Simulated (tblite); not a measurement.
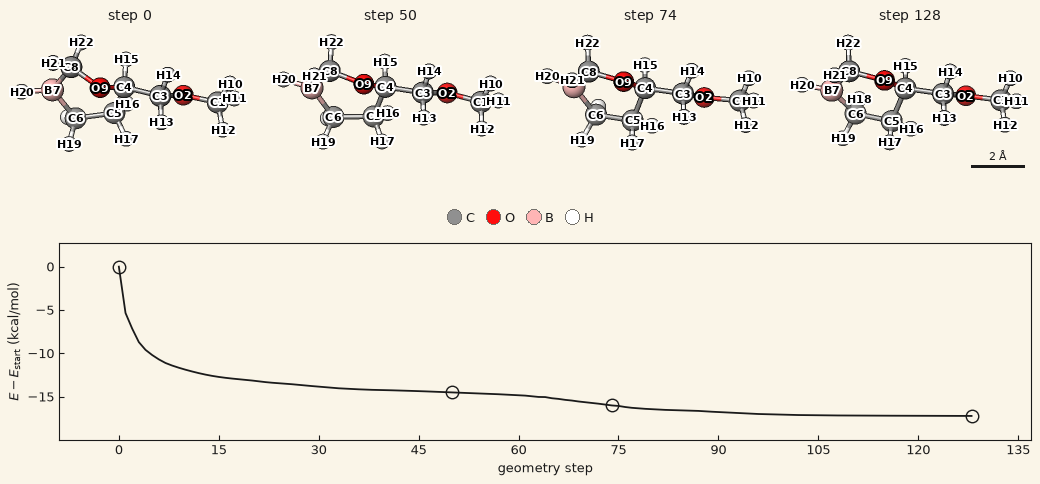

Frames of a relaxation of C$_{6}$H$_{13}$BO$_{2}$, marked on the history of the run. A ball-and-stick model, seen from a free direction.

Theory: GFN2-xTB geometry optimisation, gas phase (tblite). 

### Describe the path.

After 128 geometry steps the energy has fallen by 17.2 kcal/mol. The atom that moves furthest after the best rigid fit is H16 (1.07 Å). Largest moves by element: H 1.07 Å, C 0.44 Å, O 0.32 Å, B 0.04 Å. Near-neighbour distances that change, for instance: C1–H11 1.132 → 1.088 Å, C5–C6 1.491 → 1.533 Å, C1–O2 1.364 → 1.404 Å, C5–H17 1.124 → 1.092 Å. Bond angles that change, for instance: B7–C8–O9 105.6° → 117.5°, C4–O9–C8 105.7° → 113.6°, H18–C6–H19 111.8° → 104.9°. Among other motions, torsion angles change about C5–C6 by about 55°, C8–O9 by about 35°, C4–C5 by about 35°. Cost: 1.6 s on 1 thread of Arm Neoverse N1, on a shared host. From step 0 to 50: H22 moves most (0.55 Å), energy −14.5 kcal/mol. From step 50 to 74: H atoms move most (0.66 Å), energy −1.51 kcal/mol. From step 74 to 128: H20 moves most (0.48 Å), energy −1.21 kcal/mol.
